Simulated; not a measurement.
# TaOsN3: from a guess to a relaxed structure

Aim: relax a trial structure of TaOsN3 and see where it ends.

Method: DFT PBE, scalar-relativistic, plane waves, PAW.

## 1. The system as given

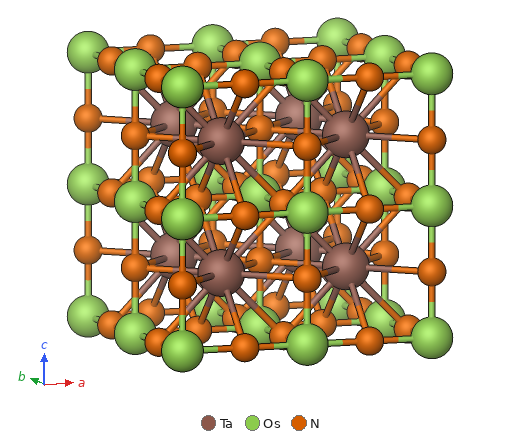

Start, viewed slightly off an axis; tantalum brown, osmium green, nitrogen orange. 2×2×2 cells are drawn. Atoms on the faces are drawn again on the opposite ones.

Coordinates:

```cif
data_structure
_symmetry_space_group_name_H-M 'P 1'
_symmetry_Int_Tables_number 1
_cell_length_a 3.6986
_cell_length_b 3.6986
_cell_length_c 3.6986
_cell_angle_alpha 90.000
_cell_angle_beta 90.000
_cell_angle_gamma 90.000
_cell_volume 50.60
loop_
_atom_site_label
_atom_site_type_symbol
_atom_site_fract_x
_atom_site_fract_y
_atom_site_fract_z
_atom_site_occupancy
Ta1 Ta 0.50000 0.50000 0.50000 1
Os1 Os 0.00000 0.00000 0.00000 1
N1 N 0.50000 0.00000 0.00000 1
N2 N 0.00000 0.50000 0.00000 1
N3 N 0.00000 0.00000 0.50000 1
```

Recipe of the guess: species swapped into a database cell of NaNiH3 (Pm-3m, No. 221), with Ta on the Na sites, Os on the Ni sites and N on the H sites. The dimensions are guesses.

## 2. The guess as it stands, on a coarse mesh

Input file input.yaml:

```yaml
crystal:
  lattice:
    - [3.69862562, 0.0, 0.0]
    - [0.0, 3.69862562, 0.0]
    - [0.0, 0.0, 3.69862562]
  atoms:
    - { symbol: Ta, position: [0.5, 0.5, 0.5] }
    - { symbol: Os, position: [0.0, 0.0, 0.0], spin: 1.0 }
    - { symbol: "N", position: [0.5, 0.0, 0.0] }
    - { symbol: "N", position: [0.0, 0.5, 0.0] }
    - { symbol: "N", position: [0.0, 0.0, 0.5] }
basis:
  ecutwfc: 420
kpoints:
  mp_grid: { grid: [6, 6, 6] }
hamiltonian:
  xc: pbe
scf:
  occupations: { method: gaussian, width: 0.1 }
  lower_state_search: "off"
output:
  forces: true
  stress: true
  eigenvalues: true
  populations: true
magnetization:
  spin_polarized: true
```

Started as:

```console
> dft run input.yaml --threads 1 --pin off --max-ram 2048MiB --backend cpu --events-out ev --progress --plain --runs-dir out
```

Log, shortened:

```text
[...]
SCF converged after 16 iterations
Magnetization: 0.0000 μB (22.0000 up, 22.0000 down)
Absolute magnetization: 0.0000 μB (∫|ρ↑−ρ↓|, with the PAW one-centre terms)
Spin contamination: 0.0000 ħ² per cell (⟨S²⟩ above its minimum at these occupations)
Per-site moments (μB) at R_I (Å): [(4.480883308395994e-6, 1.0788208435010733), (1.2054263237960609e-7, 0.762841534125), (-3.0496117543200673e-7, 0.762841534125), (-3.0496117528617297e-7, 0.762841534125), (-3.049611754283851e-7, 0.762841534125)]
Free energy (F): -22463.088683 eV
[...]
E sigma→0 (E₀):  -22463.080533 eV
Entropy (-TS):   -0.016301 eV (-3.260 meV/atom)
Fermi energy:    19.322370 eV
[...]
--- Forces (eV/Å), atoms counted from 1 ---
  atom   1  Ta     0.00000000    -0.00000000     0.00000000
  atom   2  Os     0.00000000    -0.00000000    -0.00000000
  atom   3  N      0.00000000    -0.00000000     0.00000000
  atom   4  N      0.00000000     0.00000000    -0.00000000
  atom   5  N      0.00000000     0.00000000     0.00000000
[...]
--- Stress (GPa, compression-positive) ---
       37.119752      -0.000000       0.000000
       -0.000000      37.119752       0.000000
        0.000000       0.000000      37.119752
  P = ⅓ Tr σ = 37.1198 GPa (371.198 kbar)
--- Band table (eV; the first three rows and the last of 40) ---
[...]
--- Löwdin populations: 5 sites ---
  site symbol       q [e]    m [muB]
     0     Ta     11.9482     0.0000
     1     Os     14.5945     0.0000
     2      N      5.7560    -0.0000
     3      N      5.7560    -0.0000
     4      N      5.7560    -0.0000
  spilling = 0.004301 (of n_electrons = 44.000000)
```

Wall time 7.2 s (1 thread of Arm Neoverse V1, shared host); peak memory 0.34 GiB.

Site by site:

| atom | Löwdin electrons |
| --- | --- |
| Ta1 | 11.95 |
| Os2 | 14.59 |
| N3 | 5.76 |
| N4 | 5.76 |
| N5 | 5.76 |

The Löwdin counts miss 0.19 of the 44 electrons, which the atomic orbitals do not span, so they are no charges.

Read-out: pressure 37.1 GPa, largest force 0.00 eV/Å, gap on this mesh none (metal). A cheap, loose relaxation comes first.

## 3. Coarse relaxation

input.yaml, as its differences from that of step 2:

```diff
@@ -27 +27,6 @@
   spin_polarized: true
+relax:
+  adjacent_minimum: "off"
+  f_tol: 0.04
+  max_steps: 70
+  cell: { stress_tol: 0.4 }
```

Started as:

```console
> dft run input.yaml --threads 1 --pin off --max-ram 2048MiB --backend cpu --events-out ev --progress --plain --runs-dir out
```

Log:

```text
Warning: RAYON_NUM_THREADS=1 ignored (pool sized by the plan → 1); use --threads N
Engine: dft, aarch64-unknown-linux-gnu
Pseudopotentials: kind: paw
Pseudopotential: Ta, paw, valence charge 13, recommended cutoff 420 eV (normal), Ta.paw
Pseudopotential: Os, paw, valence charge 16, recommended cutoff 420 eV (normal), Os.paw
Pseudopotential: N, paw, valence charge 5, recommended cutoff 420 eV (normal), N.paw
Functional definition: PBE
  parameter kappa = 0.804
  parameter beta = 0.06672455060314922
  exchange = pbe_x(kappa = kappa, mu = beta*pi^2/3)
  correlation = pbe_c(beta = beta)
Crystal: 5 atoms, lattice volume = 50.597 Å³
Basis set: ecut = 420 eV, 1021 PW (Γ), exchange–correlation on 50×50×50 points (8 copies of the dense FFT grid, shifted against one another)
Bands: 28, of which v1, the nominal top of the filled ones, is band 22 counted from 1 (21 counted from 0)
Symmetry: 48 space group operations
Space group: Pm-3m (ITA 221), of the structure as read, at distance tolerance 3.7e-5 Å
Magnetic group: BNS 221.92 (UNI 1594), of the structure as read, at distance tolerance 3.7e-5 Å
k-points: 20 of 216
Non-local potential: Ta, projectors of the file, l = 0: 3, l = 1: 2, l = 2: 2, l = 3: 1
Non-local potential: Os, projectors of the file, l = 0: 3, l = 1: 2, l = 2: 2, l = 3: 1
Non-local potential: N, projectors of the file, l = 0: 2, l = 1: 2, l = 2: 1
PAW form: soft (Blöchl's): semilocal exchange-correlation on the pseudo side does not see the compensation charge
PAW one-centre angular grid: Ta, 590 points (default); XC on 64 Gauss nodes
PAW one-centre angular grid: Os, 590 points (default); XC on 64 Gauss nodes
PAW one-centre angular grid: N, 110 points (default); XC on 64 Gauss nodes
Initial density: superposition of atomic densities (chi_scale 0.1, normalization cell, long waves kept (reshape's long-wave potential 0.00 eV rms))
Starting moments: Σ|m| = 1 μB on 1 of 5 sites
Initial wavefunctions: pseudopotential atomic-orbital guess
Functional: x = pbe(κ = 0.804, μ = 0.2195149727645171), c = pbe(β = 0.06672455060314922)
SCF iter   1: F=—  HF=-22466.329420 eV  |F-HF|=—  |Δ(HF+E_count)|=         —  Δρ=1.02e-1 (↑1.02e-1 ↓7.15e-2)  dr2=1.81e1  dr2_m=3.60e-1  M=0.076 μB ∫|m|=0.223 μB  β_m=0.30  ethr=3.10e-3  ⟨swp⟩=5.5  Hψ=4157  notcnv=0
preconditioner: auto → Kerker (q_TF=auto, 2.666 Å⁻¹)  [metal: Δε(μ)=0.009 eV  Ē_g=9.453 eV  σ=0.100 eV  W_gap=0.05  n_scr=18 (ndim 8)  ℏωp=27.6 eV  f_vac=0.000  D(μ)=2.59/eV (n_scr^D=26)]
spin=Collinear: Kerker preconditioning applied to the charge; magnetization (m = ρ↑ − ρ↓) channel mixes plain (no charge-response kernel on spin).
SCF iter   2: F=—  HF=-22463.500466 eV  |F-HF|=—  |Δ(HF+E_count)|=    2.83e0  Δρ=4.62e-2 (↑4.62e-2 ↓3.34e-2)  dr2=2.41e0  dr2_m=1.36e-1  M=0.307 μB ∫|m|=0.321 μB  β_m=0.30  ethr=3.10e-3  ⟨swp⟩=2.1  Hψ=2183  notcnv=0  defer=40
SCF iter   3: F=—  HF=-22463.060928 eV  |F-HF|=—  |Δ(HF+E_count)|=   4.40e-1  Δρ=2.16e-2 (↑1.86e-2 ↓2.16e-2)  dr2=1.97e-1  dr2_m=8.10e-2  M=0.226 μB ∫|m|=0.241 μB  β_m=0.30  ethr=3.10e-3  ⟨swp⟩=2.2  Hψ=2036  notcnv=0  defer=38
SCF iter   4: F=—  HF=-22463.069972 eV  |F-HF|=—  |Δ(HF+E_count)|=   9.04e-3  Δρ=1.32e-2 (↑1.26e-2 ↓1.32e-2)  dr2=4.20e-2  dr2_m=4.96e-2  M=0.180 μB ∫|m|=0.195 μB  β_m=0.30  ethr=4.48e-4  ⟨swp⟩=1.4  Hψ=1401  notcnv=0  defer=32
SCF iter   5: F=—  HF=-22463.076500 eV  |F-HF|=—  |Δ(HF+E_count)|=   6.53e-3  Δρ=8.88e-3 (↑6.89e-3 ↓8.88e-3)  dr2=1.10e-2  dr2_m=2.80e-2  M=0.161 μB ∫|m|=0.172 μB  β_m=0.30  ethr=9.54e-5  ⟨swp⟩=2.0  Hψ=1652  notcnv=0  defer=34
SCF iter   6: F=—  HF=-22463.079896 eV  |F-HF|=—  |Δ(HF+E_count)|=   3.40e-3  Δρ=6.32e-3 (↑6.32e-3 ↓6.05e-3)  dr2=5.06e-4  dr2_m=1.74e-2  M=0.133 μB ∫|m|=0.143 μB  β_m=0.30  ethr=2.51e-5  ⟨swp⟩=1.6  Hψ=1267  notcnv=0  defer=33
SCF iter   7: F=—  HF=-22463.083158 eV  |F-HF|=—  |Δ(HF+E_count)|=   3.26e-3  Δρ=4.85e-3 (↑4.67e-3 ↓4.85e-3)  dr2=5.73e-5  dr2_m=1.05e-2  M=0.114 μB ∫|m|=0.123 μB  β_m=0.30  ethr=1.15e-6  ⟨swp⟩=2.1  Hψ=1915  notcnv=0  defer=33
Mixer restart at iter 7: flushing history
spin-set hold released at iteration 7 (site moments contracting): the magnetisation degrees of freedom join the quasi-Newton model from the next iteration; the mixer history was flushed
SCF iter   8: F=—  HF=-22463.084970 eV  |F-HF|=—  |Δ(HF+E_count)|=   1.81e-3  Δρ=3.75e-3 (↑3.73e-3 ↓3.75e-3)  dr2=1.02e-5  dr2_m=6.48e-3  M=0.098 μB ∫|m|=0.106 μB  β_m=0.62  ethr=1.30e-7  ⟨swp⟩=2.0  Hψ=1646  notcnv=0  defer=35
SCF iter   9: F=—  HF=-22463.088399 eV  |F-HF|=—  |Δ(HF+E_count)|=   3.43e-3  Δρ=6.97e-4 (↑4.84e-4 ↓6.97e-4)  dr2=1.81e-4  dr2_m=1.47e-4  M=0.036 μB ∫|m|=0.040 μB  β_m=0.71  ethr=2.33e-8  ⟨swp⟩=3.1  Hψ=2520  notcnv=0  defer=35
SCF iter  10: F=—  HF=-22463.088523 eV  |F-HF|=—  |Δ(HF+E_count)|=   1.24e-4  Δρ=3.10e-4 (↑3.10e-4 ↓2.91e-4)  dr2=2.03e-5  dr2_m=3.97e-5  M=0.024 μB ∫|m|=0.028 μB  β_m=0.85  ethr=2.33e-8  ⟨swp⟩=2.3  Hψ=2016  notcnv=0  defer=38
SCF iter  11: F=—  HF=-22463.088668 eV  |F-HF|=—  |Δ(HF+E_count)|=   1.45e-4  Δρ=1.48e-4 (↑1.48e-4 ↓1.06e-4)  dr2=7.21e-6  dr2_m=6.05e-6  M=0.012 μB ∫|m|=0.015 μB  β_m=0.93  ethr=2.33e-8  ⟨swp⟩=2.4  Hψ=1987  notcnv=0  defer=38
SCF iter  12: F=—  HF=-22463.088678 eV  |F-HF|=—  |Δ(HF+E_count)|=   1.01e-5  Δρ=8.97e-5 (↑5.81e-5 ↓8.97e-5)  dr2=3.59e-6  dr2_m=1.85e-6  M=0.006 μB ∫|m|=0.009 μB  β_m=0.96  ethr=1.64e-8  ⟨swp⟩=2.0  Hψ=1771  notcnv=0  defer=38
SCF iter  13: F=—  HF=-22463.088680 eV  |F-HF|=—  |Δ(HF+E_count)|=   2.70e-6  Δρ=4.22e-5 (↑4.08e-5 ↓4.22e-5)  dr2=1.01e-7  dr2_m=7.81e-7  M=0.004 μB ∫|m|=0.005 μB  β_m=0.98  ethr=2.27e-10  ⟨swp⟩=7.2  Hψ=5085  notcnv=0
iter 14 did not close the SCF: its close was put off for a magnetic moment that had not settled (scf_convergence_deferred on its scf_iter line)
SCF iter  14: F=-22463.088683 eV  HF=-22463.088683 eV  |F-HF|=4.19e-8  |Δ(HF+E_count)|=   2.24e-6  Δρ=9.90e-6 (↑9.90e-6 ↓9.54e-6)  dr2=1.24e-9  dr2_m=4.29e-8  M=0.001 μB ∫|m|=0.001 μB  β_m=0.99  ethr=2.27e-10  ⟨swp⟩=5.8  Hψ=4650  notcnv=0
iter 15 did not close the SCF: its close was put off for a magnetic moment that had not settled (scf_convergence_deferred on its scf_iter line)
SCF iter  15: F=-22463.088683 eV  HF=-22463.088683 eV  |F-HF|=1.03e-9  |Δ(HF+E_count)|=   1.23e-7  Δρ=1.35e-6 (↑1.35e-6 ↓1.27e-6)  dr2=5.23e-11  dr2_m=7.47e-10  M=0.000 μB ∫|m|=0.000 μB  β_m=1.00  ethr=2.83e-12  ⟨swp⟩=1.0  Hψ=3903  notcnv=0
SCF iter  16: F=-22463.088683 eV  HF=-22463.088683 eV  |F-HF|=2.18e-11  |Δ(HF+E_count)|=   2.19e-9  Δρ=1.51e-7 (↑1.48e-7 ↓1.51e-7)  dr2=8.64e-13  dr2_m=9.94e-12  M=0.000 μB ∫|m|=0.000 μB  ethr=1.00e-12  ⟨swp⟩=1.0  Hψ=3214  notcnv=0
WARN: the starting moments were not kept: the SCF closed with an absolute magnetisation of 8.3e-6 μB, where they sum to 1 μB in size (1 site). That is at most 0.1 of that sum. Measured as dr2_m measures the in/out step, that magnetisation stands 1.3e-11 eV from none, at or under the dr2_threshold of 1.0e-7 eV: it is no larger than a step whose dr2_m would equal this threshold. The system may hold no moment; this SCF shows only that its start led to no more than that. To try another start: raise the starting moments (crystal.atoms[].spin, magnetization.per_species, magnetization.initial_magnetization, or on a non-collinear deck that types none of these the spinor_matrix: blocks that start its atoms; where the total moment is fixed, keep their sum and leave initial_magnetization as it is; typed ones take the place of any that the run laid by itself, positive ones on a crystal's lanthanoids without a Hubbard term where scf.initial_density.shell_occupations: [] is typed) or, if the notice of its spin-set hold's release reads "site moments contracting" or "site moments show no strong build", lengthen the hold (scf.mixing.spin_hold: { on: { confirm: 4 } }). Each may lead to a state that holds a moment. A second SCF, from the converged charge density, with the starting moments and any scf.initial_density.shell_occupations laid on it anew, would have followed, and was not run: the deck does not ask for one (magnetization.retry_lost_moments is false, the default). To let it run, set magnetization.retry_lost_moments: true and run the deck again, where that key's refused combinations let it; where memory then withholds it, that run's warning says so.
SCF 1 converged in 16 iterations: F = -22463.088683 eV  dr2 = 8.64e-13
relax step   1: F+E_penalty+E_count = -22463.08868284 eV  Δ(F+E_penalty+E_count) = +0.000e0 eV  max|allowed force component| = 2.130e-29 eV/Å  Δτ_max = 0.0000 Å  P = +37.120 GPa  Ω = 50.597 Å³  (16 SCF iters, dr2 threshold 1.00e-7 eV, accepted)
[... from here on, the SCF cycles and remarks between the steps are left out ...]
relax step   2: F+E_penalty+E_count = -22463.63505800 eV  Δ(F+E_penalty+E_count) = -5.464e-1 eV  max|allowed force component| = 3.287e-30 eV/Å  Δτ_max = 0.0000 Å  P = -2.926 GPa  Ω = 56.552 Å³  energy of the carried Pulay correction = -1.979e-2 eV  (12 SCF iters, dr2 threshold 5.00e-7 eV, accepted)
relax step   3: F+E_penalty+E_count = -22463.64168702 eV  Δ(F+E_penalty+E_count) = -6.629e-3 eV  max|allowed force component| = 1.828e-29 eV/Å  Δτ_max = 0.0000 Å  P = -0.451 GPa  Ω = 56.070 Å³  energy of the carried Pulay correction = -1.827e-2 eV  (10 SCF iters, dr2 threshold 5.00e-7 eV, accepted)
relax step   4: F+E_penalty+E_count = -22463.64208325 eV  Δ(F+E_penalty+E_count) = -3.962e-4 eV  max|allowed force component| = 1.199e-29 eV/Å  Δτ_max = 0.0000 Å  P = +0.007 GPa  Ω = 55.983 Å³  energy of the carried Pulay correction = -1.799e-2 eV  (8 SCF iters, dr2 threshold 5.00e-7 eV, accepted)
relax step   5: F+E_penalty+E_count = -22463.67174141 eV  Δ(F+E_penalty+E_count) = -2.966e-2 eV  max|allowed force component| = 3.708e-30 eV/Å  Δτ_max = 0.0000 Å  P = +0.740 GPa  Ω = 55.983 Å³  stress off target by 7.40e-1 GPa  SCF on the basis re-selected at this cell (its energy is not comparable with the rows above)  (6 SCF iters)
relax step   6: F+E_penalty+E_count = -22463.67162846 eV  Δ(F+E_penalty+E_count) = +1.130e-4 eV  max|allowed force component| = 2.676e-30 eV/Å  Δτ_max = 0.0000 Å  P = +0.022 GPa  Ω = 56.123 Å³  energy of the carried Pulay correction = -4.458e-4 eV  (8 SCF iters, dr2 threshold 5.00e-7 eV, accepted)
relax step   7: F+E_penalty+E_count = -22463.67188752 eV  Δ(F+E_penalty+E_count) = -2.591e-4 eV  max|allowed force component| = 7.994e-30 eV/Å  Δτ_max = 0.0000 Å  P = +0.026 GPa  Ω = 56.123 Å³  stress off target by 2.60e-2 GPa  SCF on the basis re-selected at this cell (its energy is not comparable with the rows above)  (3 SCF iters)
basis re-selected at this cell: Δ(F+E_penalty+E_count) = -2.591e-4 eV, ΔP = +0.004 GPa vs the last step (what re-selecting the basis moved, of the pressure what is left beyond the Pulay correction that the steps carried, after the strain that the cell walked since its last selection, with what the two solves' SCF thresholds leave and, on support functions, any second-order correction that the steps lacked; it is no measure of the basis error at this ecutwfc). This SCF's stress stands 2.60e-2 GPa from its target on what of the cell is left free (relax.cell.stress_tol is 4.00e-1 GPa) and its largest allowed force component is 7.99e-30 eV/Å (relax.f_tol is 4.00e-2 eV/Å): within both
SCF converged after 3 iterations
Magnetization: -0.0001 μB (22.0000 up, 22.0000 down)
Absolute magnetization: 0.0001 μB (∫|ρ↑−ρ↓|, with the PAW one-centre terms)
Spin contamination: 0.0000 ħ² per cell (⟨S²⟩ above its minimum at these occupations)
Per-site moments (μB) at R_I (Å): [(-6.253429110536397e-5, 1.116749785724642), (-1.3230833999633487e-5, 0.7896613463745183), (3.1457176150931913e-6, 0.7896613463745183), (3.145717615344708e-6, 0.7896613463745183), (3.1457176151502622e-6, 0.7896613463745183)]
Free energy (F): -22463.671888 eV
Harris-Foulkes:  -22463.671888 eV  (|F-HF|=1.56e-9)
Internal energy: -22463.649375 eV  (E = F + TS)
E sigma→0 (E₀):  -22463.660631 eV
Entropy (-TS):   -0.022513 eV (-4.503 meV/atom)
Fermi energy:    16.944008 eV
--- Per-component energies (eV) ---
  E_band       = -270.347917
  E_kinetic    = 1311.462009
  E_local      = -2362.147490  (includes V_loc(G=0)·N_el)
  E_nonlocal   = 150.183519
  E_hartree    = 859.455851
  E_xc         = -661.044065
  E_vxc        = -711.604161  (∫ρ·V_xc dr)
  E_paw        = -17788.306102  (= ΣΔE_a)
  E_vpaw       = -377.152939  (= ΣTr[D̂ρ^β])
  E_aug_tail   = 0.000342  (compensation charges beyond the density's cutoff)
  E_ewald      = -3973.253439
  E_smearing   = -0.022513  (= −TS)
  E_closure    = 0.000000  (closes the sum)
  Σ components = -22463.671888   (vs F -22463.671888, Δ=0.00e0)
--- Forces (eV/Å), atoms counted from 1 ---
  atom   1  Ta     0.00000000     0.00000000     0.00000000
  atom   2  Os     0.00000000    -0.00000000     0.00000000
  atom   3  N      0.00000000    -0.00000000    -0.00000000
  atom   4  N     -0.00000000    -0.00000000     0.00000000
  atom   5  N     -0.00000000     0.00000000     0.00000000
  max |Σ_I F_I| component: 1.53e-29 eV/Å
--- Stress (GPa, compression-positive) ---
        0.025953       0.000000      -0.000000
        0.000000       0.025953       0.000000
       -0.000000       0.000000       0.025953
  P = ⅓ Tr σ = 0.0260 GPa (0.260 kbar)
--- Band table (eV; the first three rows and the last of 40) ---
  k-point 0 ↑: bands = ["-71.0633", "-53.1869", "-30.5774", "-30.5774", "-30.5774", "-19.5213", "-19.5213", "-19.5213", "-0.9169", "1.1731", "1.1731", "11.5439", "11.5439", "11.5439", "13.2020", "13.2020", "13.2020", "14.3630", "14.3630", "14.3630", "15.4041", "15.4041", "15.4041", "15.6230", "15.6230", "17.6351", "17.6351", "17.6351"]
[... 3 lines left out ...]
--- Relaxed structure (5 steps of the walk, 5 accepted, 2 SCFs on fresh bases) ---
  F+E_penalty+E_count = -22463.67188752 eV   max|allowed force component| = 7.994e-30 eV/Å   (the final SCF, on the basis selected at the relaxed cell)
  cell:  # Å, volume = 56.1230 Å³
    - [3.828661073330998, 2.182720603638867e-33, 1.3802497934775189e-33]
    - [2.182720603638867e-33, 3.828661073330998, 2.5679065925163143e-34]
    - [1.3802497934775189e-33, 2.5679065925163143e-34, 3.828661073330998]
  atoms:
    - { symbol: Ta, position: [0.5, 0.5, 0.5] }
    - { symbol: Os, position: [-1.0739747458635062e-35, 2.0340430792972236e-36, 2.169645951289981e-37] }
    - { symbol: N, position: [0.5, 1.4916315914838348e-36, 2.169645951309706e-37] }
    - { symbol: N, position: [-1.3451804897723454e-35, 0.5, 2.169645951329431e-37] }
    - { symbol: N, position: [-1.0739747458663554e-35, 8.136172317223235e-37, 0.5] }
--- Löwdin populations: 5 sites ---
  site symbol       q [e]    m [muB]
     0     Ta     11.9084    -0.0001
     1     Os     14.6182    -0.0000
     2      N      5.7622     0.0000
     3      N      5.7622     0.0000
     4      N      5.7622     0.0000
  spilling = 0.004247 (of n_electrons = 44.000000)
```

Run time: 36 s. Hardware: 1 thread of Arm Neoverse V1, shared host; peak memory 0.36 GiB.

The steps of the relaxation:

```csv
step,E - E(step 1) (eV/cell),largest force component (eV/Å),pressure (GPa),volume (Å³)
1,0.0000,0.0000,37.12,50.60
2,-0.5464,0.0000,-2.93,56.55
3,-0.5530,0.0000,-0.45,56.07
4,-0.5534,0.0000,0.01,55.98
5,-0.5831,0.0000,0.74,55.98
6,-0.5829,0.0000,0.02,56.12
7,-0.5832,0.0000,0.03,56.12
```

Step 1 is the start. Steps 5, 7 each repeat the geometry before them on a plane-wave basis chosen anew, so the energy can jump there without any move.

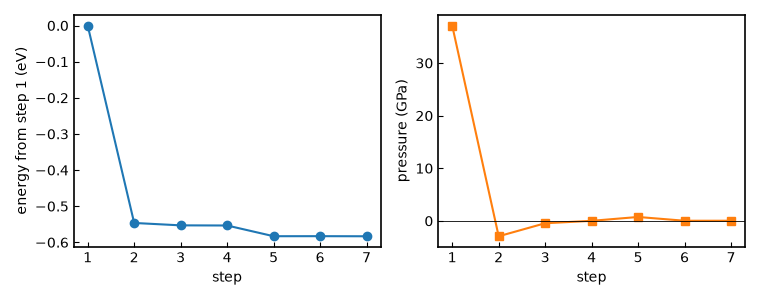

Energy and pressure along the relaxation.

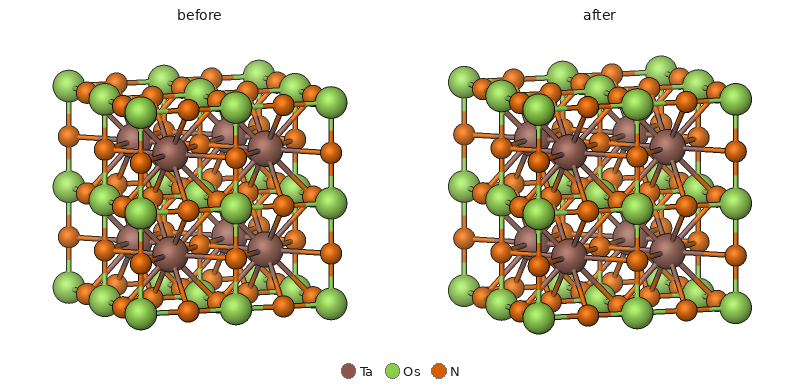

The structure before (left) and after (right) the relaxation, drawn at the same scale.

|  | before | after | change |
| --- | --- | --- | --- |
| a (Å) | 3.699 | 3.829 | +3.5 % |
| b (Å) | 3.699 | 3.829 | +3.5 % |
| c (Å) | 3.699 | 3.829 | +3.5 % |
| volume (Å³/atom) | 10.12 | 11.22 | +10.9 % |
| shortest distance (Å) | 1.849 | 1.914 | +3.5 % |
| space group (0.01 Å) | Pm-3m | Pm-3m | same |

Forces and stress were held to the start's 48 operations: a distortion of lower symmetry was not tested.

Site by site:

| atom | Löwdin electrons |
| --- | --- |
| Ta1 | 11.91 |
| Os2 | 14.62 |
| N3 | 5.76 |
| N4 | 5.76 |
| N5 | 5.76 |

The Löwdin counts miss 0.19 of the 44 electrons, which the atomic orbitals do not span, so they are no charges.

(Part 1 of 2 ends here.)
